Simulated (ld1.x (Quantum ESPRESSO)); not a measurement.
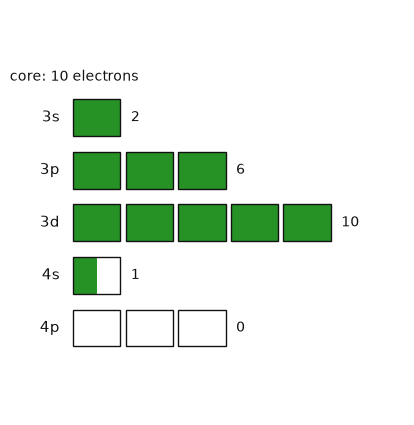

The valence shells of the reference configuration: a box for each of the 2l + 1 orbitals, shaded by the share of the shell that is filled, with the electron count at the right.

# Pseudopotential generation for Ga (part 1 of 2)

- system: gallium (Ga, Z = 31), core [Ne], reference valence 3s2 3p6 3d10 4s1 4p0 (an ion of charge +2), valence charge 21.
- method: PAW potential, PBE, fully relativistic, made with ld1.x (Quantum ESPRESSO) 7.5

**Log**
```
     Program LD1 v.7.5
     --------------------------- All-electron run ----------------------------

     Ga
     dirac relativistic calculation

     atomic number is 31.00
     dft =PBE   lsd =0 sic =0 latt =0  beta=0.20 tr2=1.0E-14
     Exchange-correlation= PBE
                           (   1   4   3   4   0   0   0)
     mesh =1205 r(mesh) = 101.09016 a.u. xmin = -7.00 dx = 0.01250
     1 Ry =  13.60569312 eV, c = 137.03599908

     n l j   nl                  e(Ry)          e(Ha)          e(eV)
     Spin orbit split results
     1 0 0.5 1S 1( 2.00)      -753.1869      -376.5934    -10247.6293
     2 0 0.5 2S 1( 2.00)       -94.2294       -47.1147     -1282.0562
     2 1 0.5 2P 1( 2.00)       -83.5854       -41.7927     -1137.2375
     2 1 1.5 2P 1( 4.00)       -81.5526       -40.7763     -1109.5790
     3 0 0.5 3S 1( 2.00)       -12.3780        -6.1890      -168.4114
     3 1 0.5 3P 1( 2.00)        -8.9379        -4.4690      -121.6066
     3 1 1.5 3P 1( 4.00)        -8.6717        -4.3358      -117.9839
     3 2 1.5 3D 1( 4.00)        -2.9129        -1.4565       -39.6325
     3 2 2.5 3D 1( 6.00)        -2.8787        -1.4393       -39.1665
     4 0 0.5 4S 1( 1.00)        -1.9159        -0.9579       -26.0667
     4 1 0.5 4P 1( 0.00)        -1.3155        -0.6577       -17.8977
     4 1 1.5 4P 1( 0.00)        -1.2980        -0.6490       -17.6600
     Averaged results
     1 0     1S 1( 2.00)      -753.1869      -376.5934    -10247.6293
     2 0     2S 1( 2.00)       -94.2294       -47.1147     -1282.0562
     2 1     2P 1( 6.00)       -82.2302       -41.1151     -1118.7985
     3 0     3S 1( 2.00)       -12.3780        -6.1890      -168.4114
     3 1     3P 1( 6.00)        -8.7604        -4.3802      -119.1915
     3 2     3D 1(10.00)        -2.8924        -1.4462       -39.3529
     4 0     4S 1( 1.00)        -1.9159        -0.9579       -26.0667
     4 1     4P 1( 0.00)        -1.3038        -0.6519       -17.7392

     final scf error:  4.6E-15 reached in  34 iterations

     Etot =   -3886.070193 Ry,   -1943.035096 Ha,  -52872.678499 eV

     Ekin =    3963.326963 Ry,    1981.663481 Ha,   53923.810403 eV
     Encl =   -9333.995868 Ry,   -4666.997934 Ha, -126995.483387 eV
     Eh   =    1634.758403 Ry,     817.379202 Ha,   22242.021167 eV
     Exc  =    -150.159691 Ry,     -75.079846 Ha,   -2043.026681 eV

     normalization and overlap integrals

     s(1S/1S) =  1.000000  <r> =   0.0486  <r2> =    0.0032  r(max) =   0.0319
     s(2S/2S) =  1.000000  <r> =   0.2176  <r2> =    0.0559  r(max) =   0.1833
     s(2P/2P) =  1.000000  <r> =   0.1883  <r2> =    0.0436  r(max) =   0.1446
     s(2P/2P) =  1.000000  <r> =   0.1918  <r2> =    0.0451  r(max) =   0.1482
     s(3S/3S) =  1.000000  <r> =   0.6518  <r2> =    0.4908  r(max) =   0.5647
     s(3P/3P) =  1.000000  <r> =   0.6719  <r2> =    0.5325  r(max) =   0.5647
     s(3P/3P) =  1.000000  <r> =   0.6826  <r2> =    0.5496  r(max) =   0.5718
     s(3D/3D) =  1.000000  <r> =   0.7946  <r2> =    0.8171  r(max) =   0.5305
     s(3D/3D) =  1.000000  <r> =   0.8004  <r2> =    0.8292  r(max) =   0.5371
     s(4S/4S) =  1.000000  <r> =   2.0768  <r2> =    4.9131  r(max) =   1.7834
     s(4P/4P) =  1.000000  <r> =   2.4980  <r2> =    7.1492  r(max) =   2.0981
     s(4P/4P) =  1.000000  <r> =   2.5283  <r2> =    7.3193  r(max) =   2.1244

     ------------------------ End of All-electron run ------------------------

     --------------------- Generating PAW atomic setup --------------------

      Generating local potential from pseudized AE potential:
      Matching radius rcloc =   1.1500

      Local pseudo, rcloc= 1.151 Estimated cut-off energy=    17.92 Ry

      Computing core charge for nlcc:

       r > 0.75 : true rho core
       r < 0.75 : rho core = a sin(br)/r    a=   0.07  b=   3.87

      Integrated core pseudo-charge :   0.02

     Fully relativistic calculation: |psi|^2

     Wfc 3S LC norm =  0.99945583 SC norm =  0.00054354 missing  0.00000063
     Speed at rcutus      0.945 a.u.,  v/c =  0.006898,  (v/c)^2 = -0.00004758

     Wfc 4S LC norm =  0.99993247 SC norm =  0.00006017 missing  0.00000737
     Speed at rcutus      1.111 a.u.,  v/c =  0.008108,  (v/c)^2 =  0.00006574

     Wfc 3P LC norm =  0.99950569 SC norm =  0.00049390 missing  0.00000041
     Speed at rcutus      0.777 a.u.,  v/c =  0.005673,  (v/c)^2 = -0.00003218

     Wfc 3P LC norm =  0.99951794 SC norm =  0.00048045 missing  0.00000160
     Speed at rcutus      0.773 a.u.,  v/c =  0.005644,  (v/c)^2 = -0.00003185

     Wfc 4P LC norm =  0.99995287 SC norm =  0.00004401 missing  0.00000312
     Speed at rcutus      0.813 a.u.,  v/c =  0.005935,  (v/c)^2 =  0.00003522

     Wfc 4P LC norm =  0.99995376 SC norm =  0.00003464 missing  0.00001160
     Speed at rcutus      0.779 a.u.,  v/c =  0.005686,  (v/c)^2 =  0.00003233

     Wfc 3D LC norm =  0.99965016 SC norm =  0.00034976 missing  0.00000008
     Speed at rcutus      1.640 a.u.,  v/c =  0.011970,  (v/c)^2 =  0.00014329

     Wfc 3D LC norm =  0.99965378 SC norm =  0.00033915 missing  0.00000708
     Speed at rcutus      1.653 a.u.,  v/c =  0.012062,  (v/c)^2 =  0.00014548
      Wfc-us  3S rcutus= 1.241  Estimated cut-off energy=    36.33 Ry
      Wfc-us  4S rcutus= 1.241  Estimated cut-off energy=    75.28 Ry
      Wfc-us  3P rcutus= 1.241  Estimated cut-off energy=    55.73 Ry
      Wfc-us  3P rcutus= 1.241  Estimated cut-off energy=    55.58 Ry
      Wfc-us  4P rcutus= 1.241  Estimated cut-off energy=   106.02 Ry
      Wfc-us  4P rcutus= 1.241  Estimated cut-off energy=   105.67 Ry
      Wfc-us  3D rcutus= 1.042  Estimated cut-off energy=   106.80 Ry
      Wfc-us  3D rcutus= 1.042  Estimated cut-off energy=   106.75 Ry
      Wfc-us  3D rcutus= 1.042  Estimated cut-off energy=   109.08 Ry
      Wfc-us  3D rcutus= 1.042  Estimated cut-off energy=   108.76 Ry

     Required augmentation: BESSEL   radius:    0.800000
     Suggested rho cutoff for augmentation: 154.62 Ry

     Estimated PAW energy = -616.272932 Ryd

     The PAW screened D coefficients
    -0.58261     4.60059     0.00000     0.00000     0.00000     0.00000
     0.00000     0.00000     0.00000     0.00000
     4.60059     2.61174     0.00000     0.00000     0.00000     0.00000
     0.00000     0.00000     0.00000     0.00000
     0.00000     0.00000    -6.43686     0.00000    -0.11917     0.00000
     0.00000     0.00000     0.00000     0.00000
     0.00000     0.00000     0.00000    -6.05535     0.00000    -0.11203
     0.00000     0.00000     0.00000     0.00000
     0.00000     0.00000    -0.11917     0.00000    -1.44838     0.00000
     0.00000     0.00000     0.00000     0.00000
     0.00000     0.00000     0.00000    -0.11203     0.00000    -1.28193
     0.00000     0.00000     0.00000     0.00000
     0.00000     0.00000     0.00000     0.00000     0.00000     0.00000
    -4.65538     0.00000    -2.65117     0.00000
     0.00000     0.00000     0.00000     0.00000     0.00000     0.00000
     0.00000    -4.60509     0.00000    -2.62875
     0.00000     0.00000     0.00000     0.00000     0.00000     0.00000
    -2.65117     0.00000    -1.50879     0.00000
     0.00000     0.00000     0.00000     0.00000     0.00000     0.00000
     0.00000    -2.62875     0.00000    -1.49975

     The PAW descreened D coefficients (US)
     2.47880    -2.20525     0.00000     0.00000     0.00000     0.00000
     0.00000     0.00000     0.00000     0.00000
    -2.20525    -3.75672     0.00000     0.00000     0.00000     0.00000
     0.00000     0.00000     0.00000     0.00000
     0.00000     0.00000     5.54887     0.00000    -3.82801     0.00000
     0.00000     0.00000     0.00000     0.00000
     0.00000     0.00000     0.00000     5.34934     0.00000    -3.60321
     0.00000     0.00000     0.00000     0.00000
     0.00000     0.00000    -3.82801     0.00000    -6.46887     0.00000
     0.00000     0.00000     0.00000     0.00000
     0.00000     0.00000     0.00000    -3.60321     0.00000    -5.87968
     0.00000     0.00000     0.00000     0.00000
     0.00000     0.00000     0.00000     0.00000     0.00000     0.00000
     3.81765     0.00000     2.29111     0.00000
     0.00000     0.00000     0.00000     0.00000     0.00000     0.00000
     0.00000     3.75343     0.00000     2.24748
     0.00000     0.00000     0.00000     0.00000     0.00000     0.00000
     2.29111     0.00000     1.37372     0.00000
     0.00000     0.00000     0.00000     0.00000     0.00000     0.00000
     0.00000     2.24748     0.00000     1.34467

     ------------------- End of pseudopotential generation -------------------

     --------------------------- All-electron run ----------------------------

     Ga
     dirac relativistic calculation

     atomic number is 31.00
     dft = SLA  PW   PBX  PBC   lsd =0 sic =0 latt =0  beta=0.20 tr2=1.0E-14
     Exchange-correlation=  SLA  PW   PBX  PBC
                           (   1   4   3   4   0   0   0)
     mesh =1205 r(mesh) = 101.09016 a.u. xmin = -7.00 dx = 0.01250
     1 Ry =  13.60569312 eV, c = 137.03599908

     n l j   nl                  e(Ry)          e(Ha)          e(eV)
     Spin orbit split results
     1 0 0.5 1S 1( 2.00)      -753.1869      -376.5934    -10247.6293
     2 0 0.5 2S 1( 2.00)       -94.2294       -47.1147     -1282.0562
     2 1 0.5 2P 1( 2.00)       -83.5854       -41.7927     -1137.2375
     2 1 1.5 2P 1( 4.00)       -81.5526       -40.7763     -1109.5790
     3 0 0.5 3S 1( 2.00)       -12.3780        -6.1890      -168.4114
     3 1 0.5 3P 1( 2.00)        -8.9379        -4.4690      -121.6066
     3 1 1.5 3P 1( 4.00)        -8.6717        -4.3358      -117.9839
     3 2 1.5 3D 1( 4.00)        -2.9129        -1.4565       -39.6325
     3 2 2.5 3D 1( 6.00)        -2.8787        -1.4393       -39.1665
     4 0 0.5 4S 1( 1.00)        -1.9159        -0.9579       -26.0667
     4 1 0.5 4P 1( 0.00)        -1.3155        -0.6577       -17.8977
     4 1 1.5 4P 1( 0.00)        -1.2980        -0.6490       -17.6600
     Averaged results
     1 0     1S 1( 2.00)      -753.1869      -376.5934    -10247.6293
     2 0     2S 1( 2.00)       -94.2294       -47.1147     -1282.0562
     2 1     2P 1( 6.00)       -82.2302       -41.1151     -1118.7985
     3 0     3S 1( 2.00)       -12.3780        -6.1890      -168.4114
     3 1     3P 1( 6.00)        -8.7604        -4.3802      -119.1915
     3 2     3D 1(10.00)        -2.8924        -1.4462       -39.3529
     4 0     4S 1( 1.00)        -1.9159        -0.9579       -26.0667
     4 1     4P 1( 0.00)        -1.3038        -0.6519       -17.7392

     final scf error:  4.6E-15 reached in  34 iterations

     Etot =   -3886.070193 Ry,   -1943.035096 Ha,  -52872.678499 eV

     Ekin =    3963.326963 Ry,    1981.663481 Ha,   53923.810403 eV
     Encl =   -9333.995868 Ry,   -4666.997934 Ha, -126995.483387 eV
     Eh   =    1634.758403 Ry,     817.379202 Ha,   22242.021167 eV
     Exc  =    -150.159691 Ry,     -75.079846 Ha,   -2043.026681 eV

     normalization and overlap integrals

     s(1S/1S) =  1.000000  <r> =   0.0486  <r2> =    0.0032  r(max) =   0.0319
     s(2S/2S) =  1.000000  <r> =   0.2176  <r2> =    0.0559  r(max) =   0.1833
     s(2P/2P) =  1.000000  <r> =   0.1883  <r2> =    0.0436  r(max) =   0.1446
     s(2P/2P) =  1.000000  <r> =   0.1918  <r2> =    0.0451  r(max) =   0.1482
     s(3S/3S) =  1.000000  <r> =   0.6518  <r2> =    0.4908  r(max) =   0.5647
     s(3P/3P) =  1.000000  <r> =   0.6719  <r2> =    0.5325  r(max) =   0.5647
     s(3P/3P) =  1.000000  <r> =   0.6826  <r2> =    0.5496  r(max) =   0.5718
     s(3D/3D) =  1.000000  <r> =   0.7946  <r2> =    0.8171  r(max) =   0.5305
     s(3D/3D) =  1.000000  <r> =   0.8004  <r2> =    0.8292  r(max) =   0.5371
     s(4S/4S) =  1.000000  <r> =   2.0768  <r2> =    4.9131  r(max) =   1.7834
     s(4P/4P) =  1.000000  <r> =   2.4980  <r2> =    7.1492  r(max) =   2.0981
     s(4P/4P) =  1.000000  <r> =   2.5283  <r2> =    7.3193  r(max) =   2.1244

     ------------------------ End of All-electron run ------------------------

     Computing logarithmic derivative in   1.34620
     Computing logarithmic derivative in   1.34620
     Computing the partial wave expansion
     R is outside the sphere for l=    0 j= 0.50
     R is outside the sphere for l=    0 j= 0.50
     R is outside the sphere for l=    1 j= 0.50
     R is outside the sphere for l=    1 j= 0.50
     R is outside the sphere for l=    1 j= 1.50
     R is outside the sphere for l=    1 j= 1.50
     R is outside the sphere for l=    2 j= 1.50
     R is outside the sphere for l=    2 j= 1.50
     R is outside the sphere for l=    2 j= 2.50
     R is outside the sphere for l=    2 j= 2.50

     ---------------------- Testing the pseudopotential ----------------------

     Ga
     dirac relativistic calculation

     atomic number is 31.00   valence charge is 21.00
     dft = SLA  PW   PBX  PBC   lsd =0 sic =0 latt =0  beta=0.20 tr2=1.0E-14
     mesh =1205 r(mesh) = 101.09016 xmin = -7.00 dx = 0.01250

     n l  j  nl             e AE (Ry)       e PS (Ry)    De AE-PS (Ry)
     1 0 0.5 3S   1( 2.00)      -12.37801      -12.37802        0.00001
     2 1 0.5 3P   1( 2.00)       -8.93792       -8.93793        0.00001
     2 1 1.5 3P   1( 4.00)       -8.67166       -8.67167        0.00001
     3 2 1.5 3D   1( 4.00)       -2.91294       -2.91294        0.00001
     3 2 2.5 3D   1( 6.00)       -2.87869       -2.87872        0.00003
     2 0 0.5 4S   1( 1.00)       -1.91586       -1.91586       -0.00000
     3 1 0.5 4P   1( 0.00)       -1.31546       -1.31543       -0.00003
     3 1 1.5 4P   1( 0.00)       -1.29798       -1.29798       -0.00000

     eps = 3.2E-16  iter =  6

     Etot =   -3886.070193 Ry,   -1943.035096 Ha,  -52872.678499 eV
     Etotps =  -616.272986 Ry,    -308.136493 Ha,   -8384.821130 eV

     Ekin =     571.959287 Ry,     285.979643 Ha,    7781.902536 eV
     Encl =   -1460.172282 Ry,    -730.086141 Ha,  -19866.655970 eV
     Ehrt =     422.099816 Ry,     211.049908 Ha,    5742.960570 eV
     Ecxc =    -150.159808 Ry,     -75.079904 Ha,   -2043.028265 eV
     (Ecc =      -0.007104 Ry,      -0.003552 Ha,      -0.096659 eV)

     ---------------------- End of pseudopotential test ----------------------
```

**Output of the test run (extracts)**
```
     ---------------------- Testing the pseudopotential ----------------------

     Ga
     dirac relativistic calculation

     atomic number is 31.00   valence charge is 21.00
     dft =SLA  PW   PBX  PBC   lsd =0 sic =0 latt =0  beta=0.20 tr2=1.0E-14
     mesh =1205 r(mesh) = 101.09016 xmin = -7.00 dx = 0.01250

     n l  j  nl             e AE (Ry)       e PS (Ry)    De AE-PS (Ry)
     1 0 0.5 3S   1( 2.00)      -12.37801      -12.37802        0.00001
     2 1 0.5 3P   1( 2.00)       -8.93792       -8.93793        0.00001
     2 1 1.5 3P   1( 4.00)       -8.67166       -8.67167        0.00001
     3 2 1.5 3D   1( 4.00)       -2.91294       -2.91294        0.00001
     3 2 2.5 3D   1( 6.00)       -2.87869       -2.87872        0.00003
     2 0 0.5 4S   1( 1.00)       -1.91586       -1.91586       -0.00000
     3 1 0.5 4P   1( 0.00)       -1.31546       -1.31543       -0.00003
     3 1 1.5 4P   1( 0.00)       -1.29798       -1.29798       -0.00000

     eps = 3.6E-16  iter =  6

     Etot =   -3886.070193 Ry,   -1943.035096 Ha,  -52872.678499 eV
     Etotps =  -616.272986 Ry,    -308.136493 Ha,   -8384.821130 eV

     Ekin =     571.959287 Ry,     285.979643 Ha,    7781.902536 eV
     Encl =   -1460.172282 Ry,    -730.086141 Ha,  -19866.655970 eV
     Ehrt =     422.099816 Ry,     211.049908 Ha,    5742.960570 eV
     Ecxc =    -150.159808 Ry,     -75.079904 Ha,   -2043.028265 eV
     (Ecc =      -0.007104 Ry,      -0.003552 Ha,      -0.096659 eV)

     ---------------------- End of pseudopotential test ----------------------

     ---------------------- Testing the pseudopotential ----------------------

     Ga
     dirac relativistic calculation

     atomic number is 31.00   valence charge is 21.00
     dft =SLA  PW   PBX  PBC   lsd =0 sic =0 latt =0  beta=0.20 tr2=1.0E-14
     mesh =1205 r(mesh) = 101.09016 xmin = -7.00 dx = 0.01250

     n l  j  nl             e AE (Ry)       e PS (Ry)    De AE-PS (Ry)
     1 0 0.5 3S   1( 2.00)      -10.88364      -10.88381        0.00017
     2 1 0.5 3P   1( 2.00)       -7.44344       -7.44360        0.00016
     2 1 1.5 3P   1( 4.00)       -7.17695       -7.17711        0.00016
     3 2 1.5 3D   1( 4.00)       -1.42791       -1.42808        0.00017
     3 2 2.5 3D   1( 6.00)       -1.39399       -1.39418        0.00019
     2 0 0.5 4S   1( 2.00)       -0.65759       -0.65758       -0.00001
     3 1 0.5 4P   1( 0.33)       -0.19530       -0.19530        0.00001
     3 1 1.5 4P   1( 0.67)       -0.18680       -0.18682        0.00002

     eps = 4.5E-15  iter = 12

     Etot =   -3888.041252 Ry,   -1944.020626 Ha,  -52899.496122 eV
     Etotps =  -618.244061 Ry,    -309.122031 Ha,   -8411.638972 eV
     dEtot_ae =      -1.971059 Ry
     dEtot_ps =      -1.971075 Ry,   Delta E=       0.000016 Ry

     Ekin =     574.038596 Ry,     287.019298 Ha,    7810.192976 eV
     Encl =   -1492.765041 Ry,    -746.382521 Ha,  -20310.103057 eV
     Ehrt =     451.564615 Ry,     225.782308 Ha,    6143.849578 eV
     Ecxc =    -151.082231 Ry,     -75.541115 Ha,   -2055.578469 eV
     (Ecc =      -0.007104 Ry,      -0.003552 Ha,      -0.096659 eV)

     ---------------------- End of pseudopotential test ----------------------

     ---------------------- Testing the pseudopotential ----------------------

     Ga
     dirac relativistic calculation

     atomic number is 31.00   valence charge is 21.00
     dft =SLA  PW   PBX  PBC   lsd =0 sic =0 latt =0  beta=0.20 tr2=1.0E-14
     mesh =1205 r(mesh) = 101.09016 xmin = -7.00 dx = 0.01250

     n l  j  nl             e AE (Ry)       e PS (Ry)    De AE-PS (Ry)
     1 0 0.5 3S   1( 2.00)      -11.49225      -11.49225       -0.00000
     2 1 0.5 3P   1( 2.00)       -8.05227       -8.05228        0.00001
     2 1 1.5 3P   1( 4.00)       -7.78586       -7.78587        0.00001
     3 2 1.5 3D   1( 4.00)       -2.03561       -2.03558       -0.00003
     3 2 2.5 3D   1( 6.00)       -2.00163       -2.00163       -0.00000
     2 0 0.5 4S   1( 2.00)       -1.20022       -1.20021       -0.00001
     3 1 0.5 4P   1( 0.00)       -0.67486       -0.67482       -0.00004
     3 1 1.5 4P   1( 0.00)       -0.66239       -0.66237       -0.00002

     eps = 6.0E-15  iter = 11

     Etot =   -3887.623065 Ry,   -1943.811533 Ha,  -52893.806405 eV
     Etotps =  -617.825853 Ry,    -308.912926 Ha,   -8405.948956 eV
     dEtot_ae =      -1.552872 Ry
     dEtot_ps =      -1.552867 Ry,   Delta E=      -0.000006 Ry

     Ekin =     573.651426 Ry,     286.825713 Ha,    7804.925268 eV
     Encl =   -1479.952048 Ry,    -739.976024 Ha,  -20135.773406 eV
     Ehrt =     439.196470 Ry,     219.598235 Ha,    5975.572394 eV
     Ecxc =    -150.721701 Ry,     -75.360851 Ha,   -2050.673212 eV
     (Ecc =      -0.007104 Ry,      -0.003552 Ha,      -0.096659 eV)

     ---------------------- End of pseudopotential test ----------------------

     ---------------------- Testing the pseudopotential ----------------------

     Ga
     dirac relativistic calculation

     atomic number is 31.00   valence charge is 21.00
     dft =SLA  PW   PBX  PBC   lsd =0 sic =0 latt =0  beta=0.20 tr2=1.0E-14
     mesh =1205 r(mesh) = 101.09016 xmin = -7.00 dx = 0.01250

     n l  j  nl             e AE (Ry)       e PS (Ry)    De AE-PS (Ry)
     1 0 0.5 3S   1( 2.00)      -13.35596      -13.35588       -0.00008
     2 1 0.5 3P   1( 2.00)       -9.91514       -9.91505       -0.00010
     2 1 1.5 3P   1( 4.00)       -9.64890       -9.64881       -0.00009
     3 2 1.5 3D   1( 4.00)       -3.87790       -3.87786       -0.00004
     3 2 2.5 3D   1( 6.00)       -3.84329       -3.84328       -0.00001
     2 0 0.5 4S   1( 0.00)       -2.68806       -2.68802       -0.00004
     3 1 0.5 4P   1( 0.00)       -2.01476       -2.01488        0.00012
     3 1 1.5 4P   1( 0.00)       -1.99177       -1.99191        0.00014

     eps = 4.9E-16  iter = 11

     Etot =   -3883.771733 Ry,   -1941.885867 Ha,  -52841.406365 eV
     Etotps =  -613.974549 Ry,    -306.987275 Ha,   -8353.549303 eV
     dEtot_ae =       2.298459 Ry
     dEtot_ps =       2.298437 Ry,   Delta E=       0.000023 Ry

     Ekin =     569.465686 Ry,     284.732843 Ha,    7747.975374 eV
     Encl =   -1437.948428 Ry,    -718.974214 Ha,  -19564.285039 eV
     Ehrt =     404.092807 Ry,     202.046404 Ha,    5497.962730 eV
     Ecxc =    -149.584615 Ry,     -74.792308 Ha,   -2035.202369 eV
     (Ecc =      -0.007104 Ry,      -0.003552 Ha,      -0.096659 eV)

     ---------------------- End of pseudopotential test ----------------------
```

(Continued in part 2.) Outcome of the run: generated.

Run time: the run behind this took 4.4 s of wall time on one thread (processor not recorded).
